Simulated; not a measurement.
# Simulated STM of Pd(111)-(√3×√3)R30°-P, fcc site, part 2 of 3

Aim: Tersoff-Hamann images and vacuum spectra of Pd(111)-(√3×√3)R30°-P, fcc site.

Plane-wave DFT, PBE-D3(BJ), built-in PAW (the session's first sound run).

So far, work function, upper face (eV): step 2 (relaxation) 5.00.

## Step 3: Band densities for the images

This step: plane-wave DFT, PBE-D3(BJ), built-in PAW; Tersoff-Hamann images.

In the Tersoff-Hamann model the current follows the density of the states between the Fermi level and the bias, at the tip's place. That density is a faint tail, so the mesh is dense, empty bands are added and converged tightly, and narrow windows give the spectrum.

File input.yaml:

```yaml
crystal:
  lattice:
    - [4.7642575497, 0.0, 0.0]
    - [2.3821287749, 4.1259680682, 0.0]
    - [0.0, 0.0, 25.6797505889]
  atoms:
    - { symbol: Pd, position: [1.7e-09, 0.0, 0.3310000995] }
    - { symbol: Pd, position: [0.3333333333, 0.3333333317, 0.3310000995] }
    - { symbol: Pd, position: [0.666666665, 0.6666666683, 0.3310000995] }
    - { symbol: Pd, position: [0.0, 0.6666666667, 0.4184578238] }
    - { symbol: Pd, position: [0.3333333333, 0.0, 0.4184578238] }
    - { symbol: Pd, position: [0.6666666667, 0.3333333333, 0.4184578238] }
    - { symbol: Pd, position: [0.0001650398, 0.3331682936, 0.5065553049] }
    - { symbol: Pd, position: [0.3333333333, 0.6668317064, 0.5065553049] }
    - { symbol: Pd, position: [0.6665016269, 0.0, 0.5065553049] }
    - { symbol: Pd, position: [-0.0053907679, 0.0, 0.5966835035] }
    - { symbol: Pd, position: [0.3333333333, 0.3387241012, 0.5966835035] }
    - { symbol: Pd, position: [0.6720574345, 0.6612758988, 0.5966835035] }
    - { symbol: P, position: [0.3333333333, 1.0, 0.6559827485] }
kpoints:
  mp_grid: { grid: [18, 18, 1] }
hamiltonian:
  xc: pbe
  dispersion: d3bj
scf:
  occupations: { method: fermi_dirac, width: 0.05 }
  convergence: { dr2_threshold: 1.0e-09 }
  n_extra_bands: 26
efield:
  axis: 3
  dipole_correction: true
  ramp_position: 0.97
  ramp_width: 0.06
output:
  band_densities:
    - { e_range: [-0.3, 0] }
    - { e_range: [-1.0, 0] }
    - { e_range: [-2.0, 0] }
    - { e_range: [0, 0.3] }
    - { e_range: [0, 1.0] }
    - { e_range: [0, 2.0] }
    - { e_range: [-2.0, -1.8] }
    - { e_range: [-1.8, -1.6] }
    - { e_range: [-1.6, -1.4] }
    - { e_range: [-1.4, -1.2] }
    - { e_range: [-1.2, -1.0] }
    - { e_range: [-1.0, -0.8] }
    - { e_range: [-0.8, -0.6] }
    - { e_range: [-0.6, -0.4] }
    - { e_range: [-0.4, -0.2] }
    - { e_range: [-0.2, 0.0] }
    - { e_range: [0.0, 0.2] }
    - { e_range: [0.2, 0.4] }
    - { e_range: [0.4, 0.6] }
    - { e_range: [0.6, 0.8] }
    - { e_range: [0.8, 1.0] }
    - { e_range: [1.0, 1.2] }
    - { e_range: [1.2, 1.4] }
    - { e_range: [1.4, 1.6] }
    - { e_range: [1.6, 1.8] }
    - { e_range: [1.8, 2.0] }
  band_residual_tolerance: 0.0001
  dos: { projected: true, e_range: [-5, 4] }
  write_potential: true
  write_density: true
  volumetric_format: npy
```

Started as:

```
> dft run input.yaml --threads 4 --pin off --max-ram 12288MiB --backend cpu --events-out ev --progress --plain --runs-dir out
```

Numbers of over 12 decimals in the logs are rounded to 6 here.

The program printed:

```text
[...]
Crystal: 13 atoms, lattice volume = 504.791 Å³
Basis set: ecut = 420 eV, 9811 PW (Γ)
Bands: 137, of which v1, the nominal top of the filled ones, is band 111 counted from 1 (110 counted from 0)
Symmetry: 6 space group operations
[...]
k-points: 37 of 324 (time reversal used)
[...]
SCF iter   1: F=—  HF=-84434.853927 eV  |F-HF|=—  |Δ(HF+E_count)|=         —  Δρ=1.05e-2  dr2=5.06e0  ethr=1.77e-3  p=0.032 e·Å  D=1.15e-2 V/Å  ΔV_dip=-0.30 eV  dr2_dipole=9.29e-1  V_vac-E_F(+/−)=4.70/4.99 eV  ⟨swp⟩=8.5  Hψ=23826  notcnv=0  defer=319
[...]
SCF iter  15: F=-84434.715044 eV  HF=-84434.715044 eV  |F-HF|=3.35e-10  |Δ(HF+E_count)|=   1.43e-9  Δρ=1.60e-7  dr2=2.32e-10  ethr=1.00e-12  p=0.025 e·Å  D=8.87e-3 V/Å  ΔV_dip=-0.23 eV  dr2_dipole=1.04e-11  V_vac-E_F(+/−)=5.01/5.24 eV  ⟨swp⟩=22.1  Hψ=25134  notcnv=0
SCF 1 converged in 15 iterations: F = -84434.715044 eV  dr2 = 2.32e-10
[...]
SCF converged after 15 iterations
Free energy (F): -84434.715044 eV
[...]
Internal energy: -84434.537117 eV  (E = F + TS)
E sigma→0 (E₀):  -84434.626081 eV
Entropy (-TS):   -0.177927 eV (-13.687 meV/atom)
Fermi energy:    4.094419 eV
Dipole field:    D = 0.008871 V/Å  (p = 0.024747 e·Å, saw-weighted, corrected)
Work function:   Φ+ = 5.0107 eV   Φ− = 5.2385 eV
[...]
--- Band table (eV; the first three rows and the last of 37) ---
  k-point 0: bands = [... 107 lower, 3.7497, 3.8631, 3.8701, 3.9613, 3.9613, 4.5220, 5.2362, 5.2362, ... 22 higher]
  k-point 1: bands = [... 107 lower, 3.7658, 3.8825, 3.9044, 3.9196, 3.9639, 4.5642, 5.2095, 5.2409, ... 22 higher]
  k-point 2: bands = [... 107 lower, 3.7752, 3.8281, 3.9615, 3.9707, 4.0309, 4.6283, 5.2504, 5.2616, ... 22 higher]
  k-point 36: bands = [... 107 lower, 3.6627, 3.6893, 3.7095, 3.7161, 3.7161, 4.0260, 4.0260, 4.0420, ... 22 higher]
--- Band densities, each state counted as filled ---
  window                                       electrons  max residual (eV)  cut levels
  e_range: [-0.3, 0]                            9.061728             3.7e-6           0
  e_range: [-1, 0]                             24.043210             3.7e-6           0
  e_range: [-2, 0]                             48.043210             3.7e-6           0
  e_range: [0, 0.3]                             3.777778             1.1e-5           0
  e_range: [0, 1]                               7.197531             4.8e-5           0
  e_range: [0, 2]                              11.617284             4.8e-5           0
  e_range: [-2, -1.8]                           4.641975             2.4e-6           0
  e_range: [-1.8, -1.6]                         5.024691             2.5e-6           0
  e_range: [-1.6, -1.4]                         3.759259             2.3e-6           0
  e_range: [-1.4, -1.2]                         5.530864             2.1e-6           0
  e_range: [-1.2, -1]                           5.043210             2.0e-6           0
  e_range: [-1, -0.8]                           4.283951             2.0e-6           0
  e_range: [-0.8, -0.6]                         4.302469             2.1e-6           0
  e_range: [-0.6, -0.4]                         4.388889             2.0e-6           0
  e_range: [-0.4, -0.2]                         5.129630             2.4e-6           0
  e_range: [-0.2, 0]                            5.938272             3.7e-6           0
  e_range: [0, 0.2]                             3.333333             1.1e-5           0
  e_range: [0.2, 0.4]                           0.870370             1.2e-5           0
  e_range: [0.4, 0.6]                           1.364198             4.0e-5           0
  e_range: [0.6, 0.8]                           1.185185             4.8e-5           0
  e_range: [0.8, 1]                             0.444444             7.2e-6           0
  e_range: [1, 1.2]                             1.549383             3.0e-5           0
  e_range: [1.2, 1.4]                           0.944444             2.6e-5           0
  e_range: [1.4, 1.6]                           0.925926             1.2e-5           0
  e_range: [1.6, 1.8]                           0.444444             1.1e-5           0
  e_range: [1.8, 2]                             0.555556             1.1e-5           0
```

Wall time 1.7 min (4 threads of Intel Xeon Platinum 8259CL at 2.50GHz (Skylake/Cascade Lake), shared host); peak memory 3.4 GiB.

Reading the cycles: dr2 is the Hartree energy of the density residual (eV), the measure of convergence; HF is the Harris–Foulkes estimate of the energy, which meets the free energy F at convergence.

Numbers from this step:

- energy at zero smearing: -84434.6261 eV
- work function, upper face: 5.011 eV
- work function, lower face: 5.238 eV
- dipole along the normal: 0.02475 e·Å
- decay constant at -0.3 V: 1.284 Å⁻¹
- decay constant at -1 V: 1.328 Å⁻¹
- decay constant at -2 V: 1.367 Å⁻¹
- decay constant at +0.3 V: 1.344 Å⁻¹
- decay constant at +1 V: 1.203 Å⁻¹
- decay constant at +2 V: 1.066 Å⁻¹
- step between the vacuum levels: -0.2278 eV

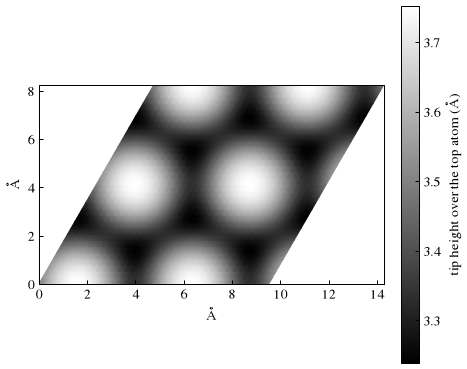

Tip height over the top atom over a1 and a2. Constant current at the density 2.571e-05 e/Å^3, sample bias +1 V. The cell is repeated, with its origin at the lower left corner.

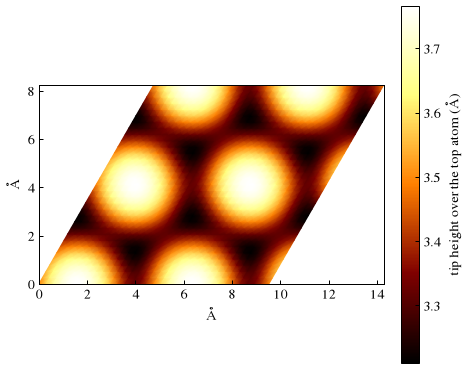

Tip height over the top atom over a1 and a2. Constant current at the density 9.459e-05 e/Å^3, sample bias +2 V. The cell is repeated, with its origin at the lower left corner.

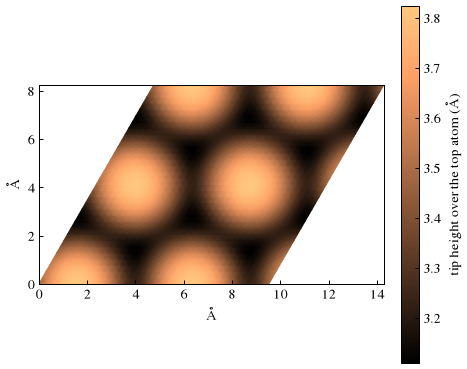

Tip height over the top atom over a1 and a2. Constant current at the density 5.282e-06 e/Å^3, sample bias -0.3 V. The cell is repeated, with its origin at the lower left corner.

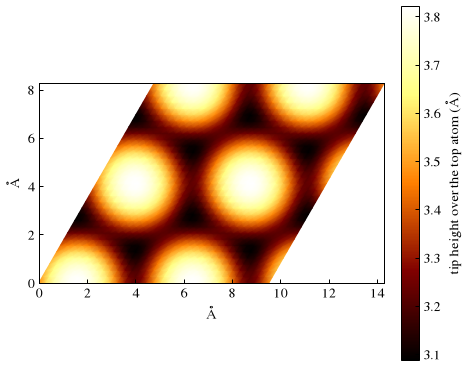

Tip height over the top atom over a1 and a2. Constant current at the density 2.411e-05 e/Å^3, sample bias -2 V. The cell is repeated, with its origin at the lower left corner.

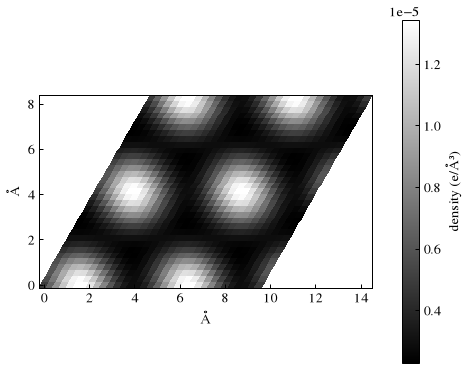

Density over a1 and a2. Constant height 3.5 Å over the top atom, sample bias -0.3 V. The cell is repeated, with its origin at the lower left corner.

The local density of states 4 A over the top atom by energy, zero at the Fermi level; values in e/(Å³ eV):

| energy (eV) | mean over the cell | over P (atom 13) | over Pd (atom 10) |
| --- | --- | --- | --- |
| -1.90 | 3.3e-6 | 7.9e-6 | 3.1e-6 |
| -1.70 | 3.2e-6 | 8.3e-6 | 3.0e-6 |
| -1.50 | 1.5e-6 | 3.8e-6 | 1.4e-6 |
| -1.30 | 2.6e-6 | 5.4e-6 | 2.5e-6 |
| -1.10 | 1.7e-6 | 3.9e-6 | 1.7e-6 |
| -0.90 | 2.6e-6 | 6.4e-6 | 2.4e-6 |
| -0.70 | 3.8e-6 | 9.2e-6 | 3.6e-6 |
| -0.50 | 3.5e-6 | 8.3e-6 | 3.3e-6 |
| -0.30 | 3.4e-6 | 7.2e-6 | 3.3e-6 |
| -0.10 | 5.0e-6 | 1.1e-5 | 4.8e-6 |
| 0.10 | 2.4e-6 | 4.4e-6 | 2.4e-6 |
| 0.30 | 2.0e-6 | 2.9e-6 | 2.0e-6 |
| 0.50 | 1.8e-5 | 3.9e-5 | 1.8e-5 |
| 0.70 | 1.4e-5 | 1.8e-5 | 1.4e-5 |
| 0.90 | 2.1e-6 | 3.1e-6 | 2.2e-6 |
| 1.10 | 1.3e-5 | 2.1e-5 | 1.3e-5 |
| 1.30 | 4.3e-5 | 6.6e-5 | 4.2e-5 |
| 1.50 | 3.9e-5 | 7.0e-5 | 3.8e-5 |
| 1.70 | 1.4e-5 | 2.2e-5 | 1.3e-5 |
| 1.90 | 1.5e-5 | 2.5e-5 | 1.5e-5 |

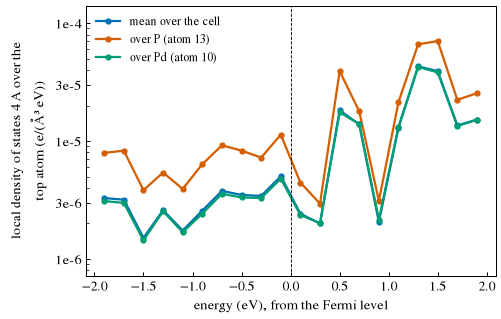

Local density of states 4 A over the top atom, plotted against energy.

States from 0 to 0.3 eV. Planar mean of the window's density against height over the top atom:

| height over the top atom (Å) | planar mean of the window's density (e/Å³) |
| --- | --- |
| 1.50 | 4.2e-4 |
| 1.75 | 2.2e-4 |
| 2.00 | 1.2e-4 |
| 2.25 | 6.1e-5 |
| 2.50 | 3.1e-5 |
| 2.75 | 1.6e-5 |
| 3.00 | 8.3e-6 |
| 3.25 | 4.2e-6 |
| 3.50 | 2.2e-6 |
| 3.75 | 1.1e-6 |
| 4.00 | 5.6e-7 |
| 4.25 | 2.9e-7 |
| 4.50 | 1.5e-7 |
| 4.75 | 7.5e-8 |
| 5.00 | 3.8e-8 |
| 5.25 | 2.0e-8 |
| 5.50 | 1.0e-8 |
| 5.75 | 5.4e-9 |
| 6.00 | 2.8e-9 |
| 6.25 | 1.5e-9 |
| 6.50 | 7.6e-10 |
| 6.75 | 4.0e-10 |
| 7.00 | 2.1e-10 |

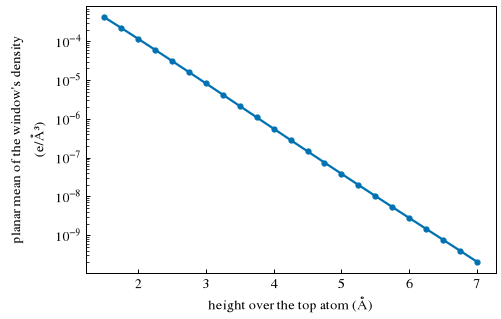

Planar mean of the window's density, plotted against height over the top atom.

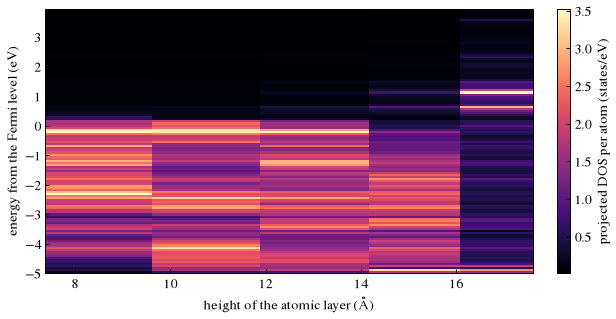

Projected DOS per atom over height of the atomic layer and energy from the Fermi level. Layers: Pd3 Pd3 Pd3 Pd3 P from below.

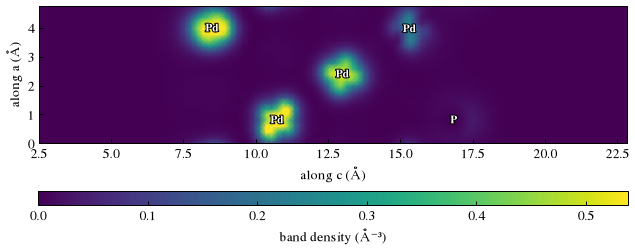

Band density in the ca plane at fractional y = 0.000, with atoms of Pd and P within 0.2 Å of it. The map starts off the cell's origin, so that atoms lie inside it. The far vacuum is left out of the map.

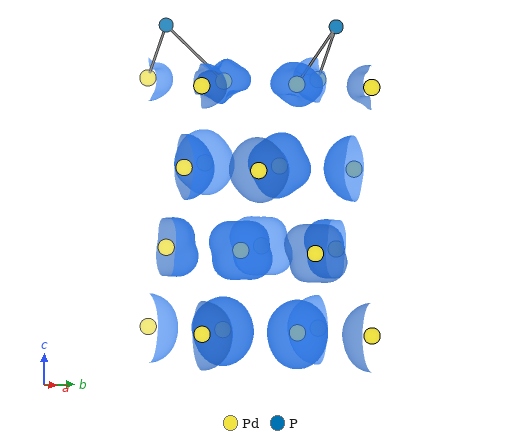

Surface of band density = 0.087 Å⁻³, which holds about 70 % of the integral of its size. Bonds to atoms that aren't drawn are left out.

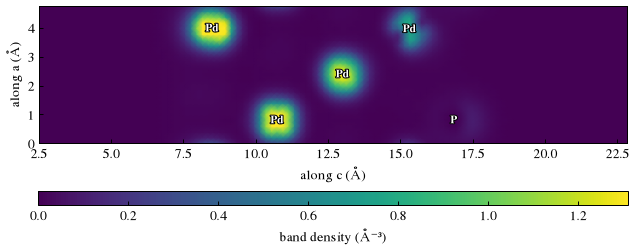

Band density in the ca plane at fractional y = 0.000, with atoms of Pd and P within 0.2 Å of it. The map starts off the cell's origin, so that atoms lie inside it. The far vacuum is left out of the map.

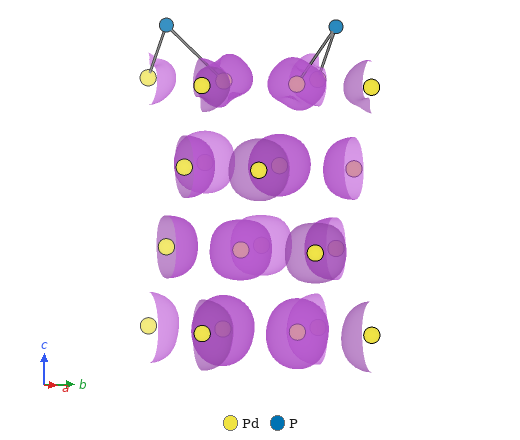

Surface of band density = 0.2 Å⁻³, which holds about 70 % of the integral of its size. Bonds to atoms that aren't drawn are left out.

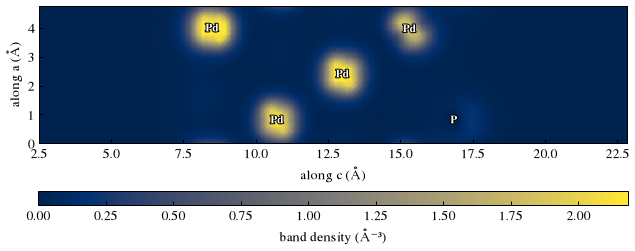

Band density in the ca plane at fractional y = 0.000, with atoms of Pd and P within 0.2 Å of it. The map starts off the cell's origin, so that atoms lie inside it. The far vacuum is left out of the map.

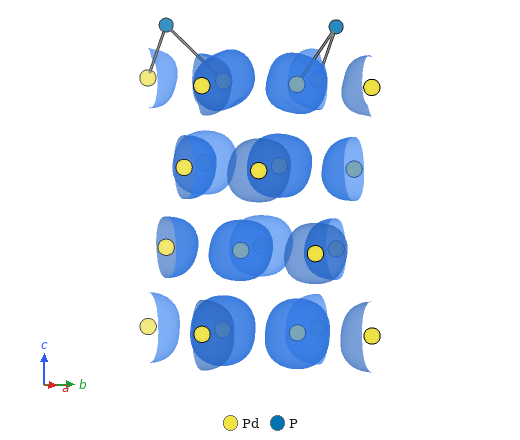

Surface of band density = 0.33 Å⁻³, which holds about 70 % of the integral of its size. Bonds to atoms that aren't drawn are left out.

By hand: a state at energy E under a flat barrier decays with κ = 0.512 √(barrier in eV) Å⁻¹. For the window at +0.3 V the mean barrier is 5.01 − (+0.15) = 4.86 eV, so κ = 1.13 Å⁻¹ for states at the zone centre; the fit gives 1.34 Å⁻¹. It is larger, as for states with momentum along the surface, which decay faster.

Over the biases and setpoints the corrugation runs from 0.44 to 0.75 Å.

## Step 4: Another functional: hamiltonian.xc = "r2scan"

This step: plane-wave DFT, r2SCAN, built-in PAW; Tersoff-Hamann images, but for the change named below.

The geometry is kept and the functional is r2SCAN; other changes against the main runs: but for the change named below files, cutoff 420 → 500 and no dispersion term, which doesn't act on the electrons.

input.yaml, the sections that differ from step 3:

```yaml
hamiltonian:
  xc: r2scan
output:
  band_densities: [{ e_range: [-1.0, 0] }, { e_range: [0, 1.0] }]
  write_potential: true
  write_density: true
  volumetric_format: npy
# crystal, kpoints, scf, efield: as in step 3
```

The program printed:

```text
[...]
Crystal: 13 atoms, lattice volume = 504.791 Å³
Basis set: ecut = 500 eV, 12819 PW (Γ), exchange–correlation on 144×144×768 points (64 copies of the dense FFT grid, shifted against one another)
Bands: 137, of which v1, the nominal top of the filled ones, is band 111 counted from 1 (110 counted from 0)
Symmetry: 6 space group operations
[...]
k-points: 37 of 324 (time reversal used)
[...]
SCF iter   1: F=—  HF=-84586.058920 eV  |F-HF|=—  |Δ(HF+E_count)|=         —  Δρ=1.39e-2  dr2=2.13e0  dr2_τ=1.59e-1  ethr=1.77e-3  p=0.032 e·Å  D=1.15e-2 V/Å  ΔV_dip=-0.30 eV  dr2_dipole=1.83e-1  V_vac-E_F(+/−)=5.04/5.34 eV  ⟨swp⟩=8.2  Hψ=23920  notcnv=0  defer=400
[...]
SCF iter  17: F=-84586.117224 eV  HF=-84586.117224 eV  |F-HF|=3.93e-10  |Δ(HF+E_count)|=  4.66e-10  Δρ=1.29e-7  dr2=2.81e-10  dr2_τ=5.78e-12  ethr=1.00e-12  p=0.010 e·Å  D=3.76e-3 V/Å  ΔV_dip=-0.10 eV  dr2_dipole=9.86e-12  V_vac-E_F(+/−)=5.15/5.24 eV  ⟨swp⟩=5.1  Hψ=13393  notcnv=0
SCF 1 converged in 17 iterations: F = -84586.117224 eV  dr2 = 2.81e-10
[...]
SCF converged after 17 iterations
an eigenvalue changed by more than its tolerance at an iteration that met the thresholds in force, so the SCF went on 2 times, its first undamped step at iteration 16: the last check found none over its tolerance
Free energy (F): -84586.117224 eV
[...]
Internal energy: -84585.955908 eV  (E = F + TS)
E sigma→0 (E₀):  -84586.036566 eV
Entropy (-TS):   -0.161317 eV (-12.409 meV/atom)
Fermi energy:    3.969796 eV
Dipole field:    D = 0.003760 V/Å  (p = 0.010488 e·Å, saw-weighted, corrected)
Work function:   Φ+ = 5.1474 eV   Φ− = 5.2439 eV
[...]
--- Band table (eV; the first three rows and the last of 37) ---
  k-point 0: bands = [... 107 lower, 3.6084, 3.7398, 3.7452, 3.8007, 3.8007, 4.5289, 5.1795, 5.1795, ... 22 higher]
  k-point 1: bands = [... 107 lower, 3.6230, 3.7355, 3.7788, 3.7930, 3.8070, 4.5582, 5.1709, 5.1840, ... 22 higher]
  k-point 2: bands = [... 107 lower, 3.6400, 3.6885, 3.8047, 3.8464, 3.9084, 4.6007, 5.1937, 5.2285, ... 22 higher]
  k-point 36: bands = [... 107 lower, 3.5493, 3.5569, 3.6028, 3.6028, 3.6254, 3.8802, 3.8802, 3.8927, ... 22 higher]
--- Band densities, each state counted as filled ---
  window                                       electrons  max residual (eV)  cut levels
  e_range: [-1, 0]                             22.932099             3.1e-6           0
  e_range: [0, 1]                               7.086420             1.1e-4           0
```

Elapsed: 3.5 min, on 4 threads; peak memory 4.9 GiB; 14 min of CPU time.

Numbers from this step:

```
energy at zero smearing        : -84586.0366 eV
work function, upper face      : 5.147 eV
work function, lower face      : 5.244 eV
dipole along the normal        : 0.01049 e·Å
decay constant at -1 V         : 1.363 Å⁻¹
decay constant at +1 V         : 1.235 Å⁻¹
step between the vacuum levels : -0.09655 eV
```

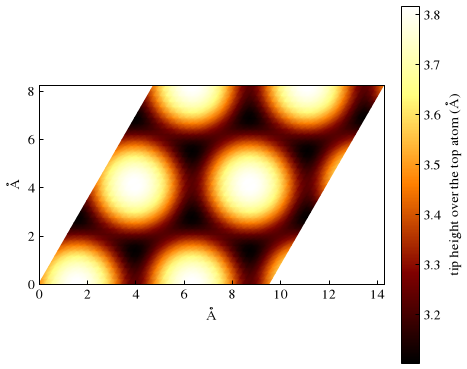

Tip height over the top atom over a1 and a2. Constant current at the density 1.081e-05 e/Å^3, sample bias -1 V. The cell is repeated, with its origin at the lower left corner.

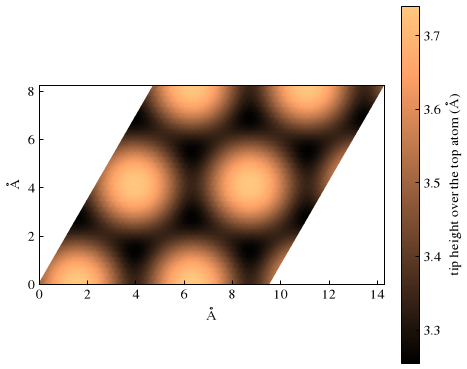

Tip height over the top atom over a1 and a2. Constant current at the density 2.036e-05 e/Å^3, sample bias +1 V. The cell is repeated, with its origin at the lower left corner.

The work function comes to 5.15 eV, +0.14 eV from the first level.

(Part 2 of 3 ends here.)

[Logs are printed without paths, hosts, clocks, repeated set-up lines and the standing remarks that a program may print on its own settings, such as how far it seeks lower states.]

[Hosts, paths, dates, database ids (printed as entryN), source tags and the programs' standing remarks are cut or masked in the printed files.]
